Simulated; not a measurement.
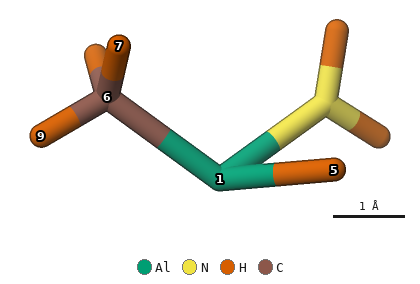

Fig. 1: The starting structure (stick view, seen at a tilt; atoms are numbered from 1 in the order of the input). Sticks mark near contacts. Bond lengths as drawn: Al–C 1.97 Å, Al–H 1.72 Å, Al–N 1.92 Å, C–H 1.10 to 1.11 Å and H–N 1.02 to 1.03 Å.

## CH6AlN: molecular dynamics (part 1 of 3)

System: CH6AlN.
Method: RKS PBE0/def2-SVP.

It belongs to a series of runs on one base structure; here: dynamics from the highest image of the converged band. Figures and captions count atoms from 1; the log counts them from 0 in places.

**Input file**
```yaml
crystal:
  periodic: [false, false, false]
  atoms:
    - { symbol: Al, position_ang: [0.450433, 0.461456, -0.480029] }
    - { symbol: "N", position_ang: [0.868907, 0.03004, 1.343287] }
    - { symbol: H, position_ang: [0.378723, -0.499411, 2.07892] }
    - { symbol: H, position_ang: [1.651052, 0.530056, 1.765683] }
    - { symbol: H, position_ang: [1.724461, -0.421903, 0.255756] }
    - { symbol: C, position_ang: [-1.453741, 0.050906, -0.805598] }
    - { symbol: H, position_ang: [-1.612583, -1.039488, -0.710898] }
    - { symbol: H, position_ang: [-2.095204, 0.542011, -0.052561] }
    - { symbol: H, position_ang: [-1.812647, 0.346336, -1.803861] }
basis:
  gaussian: { orbitals: def2-SVP }
hamiltonian:
  xc: pbe0
md:
  timestep: 0.5
  n_steps: 200
  ensemble: nve
  temperature: 100.0
  initial_velocities: maxwell_boltzmann
  seed: 7162
```

Run on 1 thread of Arm Neoverse V1, 24 GiB of memory available, shared host.

Command:
```bash
dft run input.yaml --threads 1 --pin off --max-ram 2048MiB --backend cpu --events-out ev --progress --plain --runs-dir out
```

**What the program printed**
```
Engine: dft, aarch64-unknown-linux-gnu
Functional definition: PBE0
  parameter a = 0.25
  parameter kappa = 0.804
  parameter beta = 0.06672455060314922
  exchange = (1 - a)*pbe_x(kappa = kappa, mu = beta*pi^2/3) + a*exact_x
  correlation = pbe_c(beta = beta)
823 factors; integrals over basis functions are off by at most 3.8e-4 eV
mean field evaluation 1: about -9198.9438 eV, gradient 6.7e1 eV
mean field evaluation 2: about -9176.9646 eV, gradient 1.1e2 eV
mean field evaluation 4: about -9209.1901 eV, gradient 1.0e1 eV
mean field evaluation 8: about -9209.4650 eV, gradient 1.0e-1 eV
mean field -9209.46505948 eV, -338.4415985363 hartree, gradient 4.8e-5 eV, S^2 0.000000; 0 other end points of the search recorded, 0 dependent functions left out
the calculation of the forces begins
reference -9209.46508768 eV, -338.4415995727 hartree; 16, 16 occupied and 60, 60 virtual orbitals, 823 factors
md step     0: t =     0.00 fs  T =   100.0 K  F+E_penalty+E_count = -9209.46505948 eV  E_kin = 0.090482 eV  conserved = -9209.37457748 eV  (24 SCF iters)
these checks for a lower state are left out or cut short: starts, cluster_reference, orbital_swaps, neighbouring_geometries, increment
823 factors; integrals over basis functions are off by at most 3.7e-4 eV
mean field evaluation 16: about -9209.4619 eV, gradient 6.3e-1 eV
mean field -9209.46111884 eV, -338.4414537205 hartree, gradient 2.8e-5 eV, S^2 0.000000; 0 other end points of the search recorded, 0 dependent functions left out
the calculation of the forces begins
reference -9209.46114705 eV, -338.4414547573 hartree; 16, 16 occupied and 60, 60 virtual orbitals, 823 factors
md step     1: t =     0.50 fs  T =    95.7 K  F+E_penalty+E_count = -9209.46111884 eV  E_kin = 0.086628 eV  conserved = -9209.37449069 eV  (24 SCF iters)
[... from here on the SCF iterations and repeated set-up lines of each step are left out, up to the last step ...]
md step     2: t =     1.00 fs  T =    84.3 K  F+E_penalty+E_count = -9209.45056977 eV  E_kin = 0.076302 eV  conserved = -9209.37426821 eV  (24 SCF iters)
md step     3: t =     1.50 fs  T =    69.5 K  F+E_penalty+E_count = -9209.43687527 eV  E_kin = 0.062885 eV  conserved = -9209.37398987 eV  (24 SCF iters)
md step     4: t =     2.00 fs  T =    55.9 K  F+E_penalty+E_count = -9209.42437169 eV  E_kin = 0.050615 eV  conserved = -9209.37375665 eV  (24 SCF iters)
md step     5: t =     2.50 fs  T =    47.6 K  F+E_penalty+E_count = -9209.41669674 eV  E_kin = 0.043046 eV  conserved = -9209.37365079 eV  (24 SCF iters)
md step     6: t =     3.00 fs  T =    46.2 K  F+E_penalty+E_count = -9209.41551187 eV  E_kin = 0.041810 eV  conserved = -9209.37370155 eV  (22 SCF iters)
md step     7: t =     3.50 fs  T =    51.0 K  F+E_penalty+E_count = -9209.42004143 eV  E_kin = 0.046166 eV  conserved = -9209.37387562 eV  (24 SCF iters)
md step     8: t =     4.00 fs  T =    59.1 K  F+E_penalty+E_count = -9209.42757771 eV  E_kin = 0.053481 eV  conserved = -9209.37409677 eV  (24 SCF iters)
md step     9: t =     4.50 fs  T =    66.7 K  F+E_penalty+E_count = -9209.43466003 eV  E_kin = 0.060379 eV  conserved = -9209.37428070 eV  (25 SCF iters)
md step    10: t =     5.00 fs  T =    70.8 K  F+E_penalty+E_count = -9209.43839748 eV  E_kin = 0.064032 eV  conserved = -9209.37436502 eV  (25 SCF iters)
md step    11: t =     5.50 fs  T =    69.8 K  F+E_penalty+E_count = -9209.43746544 eV  E_kin = 0.063142 eV  conserved = -9209.37432354 eV  (25 SCF iters)
md step    12: t =     6.00 fs  T =    64.5 K  F+E_penalty+E_count = -9209.43253330 eV  E_kin = 0.058366 eV  conserved = -9209.37416746 eV  (25 SCF iters)
md step    13: t =     6.50 fs  T =    57.6 K  F+E_penalty+E_count = -9209.42608658 eV  E_kin = 0.052146 eV  conserved = -9209.37394095 eV  (25 SCF iters)
md step    14: t =     7.00 fs  T =    53.1 K  F+E_penalty+E_count = -9209.42171446 eV  E_kin = 0.048002 eV  conserved = -9209.37371270 eV  (25 SCF iters)
md step    15: t =     7.50 fs  T =    54.7 K  F+E_penalty+E_count = -9209.42301487 eV  E_kin = 0.049456 eV  conserved = -9209.37355893 eV  (25 SCF iters)
md step    16: t =     8.00 fs  T =    65.1 K  F+E_penalty+E_count = -9209.43240163 eV  E_kin = 0.058866 eV  conserved = -9209.37353599 eV  (25 SCF iters)
md step    17: t =     8.50 fs  T =    84.6 K  F+E_penalty+E_count = -9209.45024354 eV  E_kin = 0.076592 eV  conserved = -9209.37365187 eV  (25 SCF iters)
md step    18: t =     9.00 fs  T =   111.5 K  F+E_penalty+E_count = -9209.47476003 eV  E_kin = 0.100904 eV  conserved = -9209.37385580 eV  (25 SCF iters)
md step    19: t =     9.50 fs  T =   142.3 K  F+E_penalty+E_count = -9209.50282126 eV  E_kin = 0.128765 eV  conserved = -9209.37405612 eV  (25 SCF iters)
md step    20: t =    10.00 fs  T =   173.7 K  F+E_penalty+E_count = -9209.53136619 eV  E_kin = 0.157205 eV  conserved = -9209.37416100 eV  (25 SCF iters)
md step    21: t =    10.50 fs  T =   204.1 K  F+E_penalty+E_count = -9209.55882186 eV  E_kin = 0.184703 eV  conserved = -9209.37411924 eV  (25 SCF iters)
md step    22: t =    11.00 fs  T =   234.3 K  F+E_penalty+E_count = -9209.58590386 eV  E_kin = 0.211964 eV  conserved = -9209.37393997 eV  (25 SCF iters)
md step    23: t =    11.50 fs  T =   267.2 K  F+E_penalty+E_count = -9209.61548509 eV  E_kin = 0.241800 eV  conserved = -9209.37368545 eV  (25 SCF iters)
md step    24: t =    12.00 fs  T =   307.5 K  F+E_penalty+E_count = -9209.65164721 eV  E_kin = 0.278206 eV  conserved = -9209.37344089 eV  (25 SCF iters)
md step    25: t =    12.50 fs  T =   359.3 K  F+E_penalty+E_count = -9209.69837143 eV  E_kin = 0.325093 eV  conserved = -9209.37327856 eV  (25 SCF iters)
md step    26: t =    13.00 fs  T =   425.7 K  F+E_penalty+E_count = -9209.75841951 eV  E_kin = 0.385186 eV  conserved = -9209.37323309 eV  (25 SCF iters)
md step    27: t =    13.50 fs  T =   507.8 K  F+E_penalty+E_count = -9209.83278866 eV  E_kin = 0.459491 eV  conserved = -9209.37329755 eV  (26 SCF iters)
md step    28: t =    14.00 fs  T =   605.0 K  F+E_penalty+E_count = -9209.92081165 eV  E_kin = 0.547375 eV  conserved = -9209.37343653 eV  (25 SCF iters)
md step    29: t =    14.50 fs  T =   715.2 K  F+E_penalty+E_count = -9210.02070424 eV  E_kin = 0.647097 eV  conserved = -9209.37360674 eV  (24 SCF iters)
md step    30: t =    15.00 fs  T =   836.1 K  F+E_penalty+E_count = -9210.13025050 eV  E_kin = 0.756478 eV  conserved = -9209.37377267 eV  (24 SCF iters)
md step    31: t =    15.50 fs  T =   965.3 K  F+E_penalty+E_count = -9210.24737594 eV  E_kin = 0.873463 eV  conserved = -9209.37391315 eV  (24 SCF iters)
md step    32: t =    16.00 fs  T =  1101.3 K  F+E_penalty+E_count = -9210.37049139 eV  E_kin = 0.996470 eV  conserved = -9209.37402123 eV  (24 SCF iters)
md step    33: t =    16.50 fs  T =  1242.8 K  F+E_penalty+E_count = -9210.49859661 eV  E_kin = 1.124494 eV  conserved = -9209.37410295 eV  (24 SCF iters)
md step    34: t =    17.00 fs  T =  1389.2 K  F+E_penalty+E_count = -9210.63115960 eV  E_kin = 1.256982 eV  conserved = -9209.37417767 eV  (24 SCF iters)
md step    35: t =    17.50 fs  T =  1540.1 K  F+E_penalty+E_count = -9210.76777397 eV  E_kin = 1.393496 eV  conserved = -9209.37427791 eV  (24 SCF iters)
md step    36: t =    18.00 fs  T =  1694.5 K  F+E_penalty+E_count = -9210.90761937 eV  E_kin = 1.533179 eV  conserved = -9209.37444048 eV  (24 SCF iters)
md step    37: t =    18.50 fs  T =  1850.3 K  F+E_penalty+E_count = -9211.04887204 eV  E_kin = 1.674184 eV  conserved = -9209.37468787 eV  (24 SCF iters)
md step    38: t =    19.00 fs  T =  2004.1 K  F+E_penalty+E_count = -9211.18835111 eV  E_kin = 1.813342 eV  conserved = -9209.37500931 eV  (23 SCF iters)
md step    39: t =    19.50 fs  T =  2151.1 K  F+E_penalty+E_count = -9211.32168223 eV  E_kin = 1.946326 eV  conserved = -9209.37535673 eV  (24 SCF iters)
md step    40: t =    20.00 fs  T =  2285.9 K  F+E_penalty+E_count = -9211.44402210 eV  E_kin = 2.068356 eV  conserved = -9209.37566616 eV  (24 SCF iters)
md step    41: t =    20.50 fs  T =  2404.0 K  F+E_penalty+E_count = -9211.55103273 eV  E_kin = 2.175144 eV  conserved = -9209.37588888 eV  (23 SCF iters)
md step    42: t =    21.00 fs  T =  2501.8 K  F+E_penalty+E_count = -9211.63964575 eV  E_kin = 2.263637 eV  conserved = -9209.37600905 eV  (23 SCF iters)
md step    43: t =    21.50 fs  T =  2577.6 K  F+E_penalty+E_count = -9211.70834393 eV  E_kin = 2.332305 eV  conserved = -9209.37603911 eV  (22 SCF iters)
md step    44: t =    22.00 fs  T =  2631.5 K  F+E_penalty+E_count = -9211.75702168 eV  E_kin = 2.381022 eV  conserved = -9209.37599942 eV  (23 SCF iters)
md step    45: t =    22.50 fs  T =  2664.4 K  F+E_penalty+E_count = -9211.78669483 eV  E_kin = 2.410789 eV  conserved = -9209.37590613 eV  (23 SCF iters)
md step    46: t =    23.00 fs  T =  2678.4 K  F+E_penalty+E_count = -9211.79923649 eV  E_kin = 2.423462 eV  conserved = -9209.37577453 eV  (23 SCF iters)
md step    47: t =    23.50 fs  T =  2676.2 K  F+E_penalty+E_count = -9211.79711189 eV  E_kin = 2.421487 eV  conserved = -9209.37562486 eV  (24 SCF iters)
md step    48: t =    24.00 fs  T =  2660.8 K  F+E_penalty+E_count = -9211.78303103 eV  E_kin = 2.407548 eV  conserved = -9209.37548278 eV  (24 SCF iters)
md step    49: t =    24.50 fs  T =  2634.9 K  F+E_penalty+E_count = -9211.75952271 eV  E_kin = 2.384150 eV  conserved = -9209.37537235 eV  (24 SCF iters)
md step    50: t =    25.00 fs  T =  2600.8 K  F+E_penalty+E_count = -9211.72854974 eV  E_kin = 2.353245 eV  conserved = -9209.37530470 eV  (23 SCF iters)
md step    51: t =    25.50 fs  T =  2559.7 K  F+E_penalty+E_count = -9211.69132131 eV  E_kin = 2.316046 eV  conserved = -9209.37527484 eV  (23 SCF iters)
md step    52: t =    26.00 fs  T =  2512.2 K  F+E_penalty+E_count = -9211.64836463 eV  E_kin = 2.273101 eV  conserved = -9209.37526318 eV  (23 SCF iters)
md step    53: t =    26.50 fs  T =  2458.6 K  F+E_penalty+E_count = -9211.59982878 eV  E_kin = 2.224587 eV  conserved = -9209.37524152 eV  (24 SCF iters)
md step    54: t =    27.00 fs  T =  2399.1 K  F+E_penalty+E_count = -9211.54593237 eV  E_kin = 2.170751 eV  conserved = -9209.37518089 eV  (23 SCF iters)
md step    55: t =    27.50 fs  T =  2334.6 K  F+E_penalty+E_count = -9211.48742662 eV  E_kin = 2.112366 eV  conserved = -9209.37506112 eV  (24 SCF iters)
md step    56: t =    28.00 fs  T =  2266.8 K  F+E_penalty+E_count = -9211.42591227 eV  E_kin = 2.051029 eV  conserved = -9209.37488279 eV  (24 SCF iters)
md step    57: t =    28.50 fs  T =  2198.4 K  F+E_penalty+E_count = -9211.36384111 eV  E_kin = 1.989169 eV  conserved = -9209.37467180 eV  (24 SCF iters)
md step    58: t =    29.00 fs  T =  2132.6 K  F+E_penalty+E_count = -9211.30413184 eV  E_kin = 1.929658 eV  conserved = -9209.37447396 eV  (23 SCF iters)
md step    59: t =    29.50 fs  T =  2072.4 K  F+E_penalty+E_count = -9211.24948869 eV  E_kin = 1.875149 eV  conserved = -9209.37433955 eV  (23 SCF iters)
md step    60: t =    30.00 fs  T =  2019.6 K  F+E_penalty+E_count = -9211.20165758 eV  E_kin = 1.827353 eV  conserved = -9209.37430474 eV  (23 SCF iters)
md step    61: t =    30.50 fs  T =  1974.5 K  F+E_penalty+E_count = -9211.16090435 eV  E_kin = 1.786528 eV  conserved = -9209.37437648 eV  (24 SCF iters)
md step    62: t =    31.00 fs  T =  1935.7 K  F+E_penalty+E_count = -9211.12594620 eV  E_kin = 1.751421 eV  conserved = -9209.37452481 eV  (24 SCF iters)
md step    63: t =    31.50 fs  T =  1900.7 K  F+E_penalty+E_count = -9211.09444083 eV  E_kin = 1.719752 eV  conserved = -9209.37468905 eV  (23 SCF iters)
md step    64: t =    32.00 fs  T =  1866.8 K  F+E_penalty+E_count = -9211.06392522 eV  E_kin = 1.689125 eV  conserved = -9209.37480018 eV  (23 SCF iters)
md step    65: t =    32.50 fs  T =  1832.5 K  F+E_penalty+E_count = -9211.03285720 eV  E_kin = 1.658045 eV  conserved = -9209.37481190 eV  (24 SCF iters)
md step    66: t =    33.00 fs  T =  1797.7 K  F+E_penalty+E_count = -9211.00129026 eV  E_kin = 1.626566 eV  conserved = -9209.37472411 eV  (24 SCF iters)
md step    67: t =    33.50 fs  T =  1764.2 K  F+E_penalty+E_count = -9210.97083222 eV  E_kin = 1.596247 eV  conserved = -9209.37458521 eV  (24 SCF iters)
md step    68: t =    34.00 fs  T =  1734.5 K  F+E_penalty+E_count = -9210.94386533 eV  E_kin = 1.569395 eV  conserved = -9209.37447061 eV  (24 SCF iters)
md step    69: t =    34.50 fs  T =  1710.7 K  F+E_penalty+E_count = -9210.92234920 eV  E_kin = 1.547898 eV  conserved = -9209.37445170 eV  (24 SCF iters)
md step    70: t =    35.00 fs  T =  1693.3 K  F+E_penalty+E_count = -9210.90668782 eV  E_kin = 1.532120 eV  conserved = -9209.37456804 eV  (24 SCF iters)
md step    71: t =    35.50 fs  T =  1680.2 K  F+E_penalty+E_count = -9210.89509201 eV  E_kin = 1.520278 eV  conserved = -9209.37481384 eV  (24 SCF iters)
md step    72: t =    36.00 fs  T =  1667.2 K  F+E_penalty+E_count = -9210.88365920 eV  E_kin = 1.508520 eV  conserved = -9209.37513924 eV  (24 SCF iters)
md step    73: t =    36.50 fs  T =  1648.6 K  F+E_penalty+E_count = -9210.86715852 eV  E_kin = 1.491697 eV  conserved = -9209.37546146 eV  (24 SCF iters)
md step    74: t =    37.00 fs  T =  1618.7 K  F+E_penalty+E_count = -9210.84033600 eV  E_kin = 1.464651 eV  conserved = -9209.37568454 eV  (24 SCF iters)
md step    75: t =    37.50 fs  T =  1573.5 K  F+E_penalty+E_count = -9210.79943834 eV  E_kin = 1.423718 eV  conserved = -9209.37572016 eV  (24 SCF iters)
md step    76: t =    38.00 fs  T =  1512.0 K  F+E_penalty+E_count = -9210.74359125 eV  E_kin = 1.368074 eV  conserved = -9209.37551700 eV  (24 SCF iters)
md step    77: t =    38.50 fs  T =  1437.3 K  F+E_penalty+E_count = -9210.67559881 eV  E_kin = 1.300516 eV  conserved = -9209.37508327 eV  (24 SCF iters)
md step    78: t =    39.00 fs  T =  1356.4 K  F+E_penalty+E_count = -9210.60180165 eV  E_kin = 1.227303 eV  conserved = -9209.37449852 eV  (24 SCF iters)
md step    79: t =    39.50 fs  T =  1278.7 K  F+E_penalty+E_count = -9210.53085413 eV  E_kin = 1.156959 eV  conserved = -9209.37389514 eV  (24 SCF iters)
md step    80: t =    40.00 fs  T =  1213.8 K  F+E_penalty+E_count = -9210.47171149 eV  E_kin = 1.098297 eV  conserved = -9209.37341475 eV  (24 SCF iters)
md step    81: t =    40.50 fs  T =  1169.6 K  F+E_penalty+E_count = -9210.43148096 eV  E_kin = 1.058315 eV  conserved = -9209.37316574 eV  (24 SCF iters)
md step    82: t =    41.00 fs  T =  1150.1 K  F+E_penalty+E_count = -9210.41382570 eV  E_kin = 1.040637 eV  conserved = -9209.37318834 eV  (26 SCF iters)
md step    83: t =    41.50 fs  T =  1154.8 K  F+E_penalty+E_count = -9210.41838251 eV  E_kin = 1.044930 eV  conserved = -9209.37345285 eV  (24 SCF iters)
md step    84: t =    42.00 fs  T =  1179.6 K  F+E_penalty+E_count = -9210.44122646 eV  E_kin = 1.067348 eV  conserved = -9209.37387806 eV  (24 SCF iters)
md step    85: t =    42.50 fs  T =  1217.7 K  F+E_penalty+E_count = -9210.47611123 eV  E_kin = 1.101755 eV  conserved = -9209.37435646 eV  (24 SCF iters)
md step    86: t =    43.00 fs  T =  1261.3 K  F+E_penalty+E_count = -9210.51606913 eV  E_kin = 1.141285 eV  conserved = -9209.37478452 eV  (24 SCF iters)
md step    87: t =    43.50 fs  T =  1303.9 K  F+E_penalty+E_count = -9210.55490223 eV  E_kin = 1.179809 eV  conserved = -9209.37509300 eV  (24 SCF iters)
md step    88: t =    44.00 fs  T =  1340.5 K  F+E_penalty+E_count = -9210.58814349 eV  E_kin = 1.212879 eV  conserved = -9209.37526479 eV  (25 SCF iters)
md step    89: t =    44.50 fs  T =  1368.2 K  F+E_penalty+E_count = -9210.61326331 eV  E_kin = 1.237934 eV  conserved = -9209.37532930 eV  (25 SCF iters)
md step    90: t =    45.00 fs  T =  1385.8 K  F+E_penalty+E_count = -9210.62920048 eV  E_kin = 1.253858 eV  conserved = -9209.37534207 eV  (25 SCF iters)
md step    91: t =    45.50 fs  T =  1392.8 K  F+E_penalty+E_count = -9210.63554630 eV  E_kin = 1.260195 eV  conserved = -9209.37535167 eV  (25 SCF iters)
md step    92: t =    46.00 fs  T =  1388.7 K  F+E_penalty+E_count = -9210.63186580 eV  E_kin = 1.256494 eV  conserved = -9209.37537229 eV  (25 SCF iters)
md step    93: t =    46.50 fs  T =  1372.8 K  F+E_penalty+E_count = -9210.61753570 eV  E_kin = 1.242155 eV  conserved = -9209.37538069 eV  (25 SCF iters)
md step    94: t =    47.00 fs  T =  1344.8 K  F+E_penalty+E_count = -9210.59215126 eV  E_kin = 1.216820 eV  conserved = -9209.37533140 eV  (25 SCF iters)
md step    95: t =    47.50 fs  T =  1305.3 K  F+E_penalty+E_count = -9210.55625068 eV  E_kin = 1.181064 eV  conserved = -9209.37518632 eV  (25 SCF iters)
md step    96: t =    48.00 fs  T =  1256.6 K  F+E_penalty+E_count = -9210.51191639 eV  E_kin = 1.136977 eV  conserved = -9209.37493893 eV  (25 SCF iters)
md step    97: t =    48.50 fs  T =  1202.7 K  F+E_penalty+E_count = -9210.46287648 eV  E_kin = 1.088254 eV  conserved = -9209.37462263 eV  (25 SCF iters)
md step    98: t =    49.00 fs  T =  1149.1 K  F+E_penalty+E_count = -9210.41398325 eV  E_kin = 1.039684 eV  conserved = -9209.37429910 eV  (25 SCF iters)
md step    99: t =    49.50 fs  T =  1101.0 K  F+E_penalty+E_count = -9210.37024721 eV  E_kin = 0.996213 eV  conserved = -9209.37403459 eV  (25 SCF iters)
md step   100: t =    50.00 fs  T =  1063.1 K  F+E_penalty+E_count = -9210.33579731 eV  E_kin = 0.961922 eV  conserved = -9209.37387521 eV  (24 SCF iters)
md step   101: t =    50.50 fs  T =  1038.1 K  F+E_penalty+E_count = -9210.31314486 eV  E_kin = 0.939311 eV  conserved = -9209.37383422 eV  (24 SCF iters)
md step   102: t =    51.00 fs  T =  1026.8 K  F+E_penalty+E_count = -9210.30296027 eV  E_kin = 0.929068 eV  conserved = -9209.37389233 eV  (24 SCF iters)
md step   103: t =    51.50 fs  T =  1028.2 K  F+E_penalty+E_count = -9210.30436187 eV  E_kin = 0.930353 eV  conserved = -9209.37400872 eV  (24 SCF iters)
md step   104: t =    52.00 fs  T =  1040.4 K  F+E_penalty+E_count = -9210.31555260 eV  E_kin = 0.941417 eV  conserved = -9209.37413542 eV  (25 SCF iters)
md step   105: t =    52.50 fs  T =  1061.4 K  F+E_penalty+E_count = -9210.33457172 eV  E_kin = 0.960339 eV  conserved = -9209.37423230 eV  (24 SCF iters)
md step   106: t =    53.00 fs  T =  1089.3 K  F+E_penalty+E_count = -9210.35992929 eV  E_kin = 0.985651 eV  conserved = -9209.37427786 eV  (24 SCF iters)
md step   107: t =    53.50 fs  T =  1123.6 K  F+E_penalty+E_count = -9210.39094657 eV  E_kin = 1.016671 eV  conserved = -9209.37427537 eV  (24 SCF iters)
```

Run time: the PBE0/def2-SVP dynamics run behind this (9 atoms in its input) took 7.3 min of wall time on one thread of Arm Neoverse V1. The machine was shared with other jobs. The program was a development build.
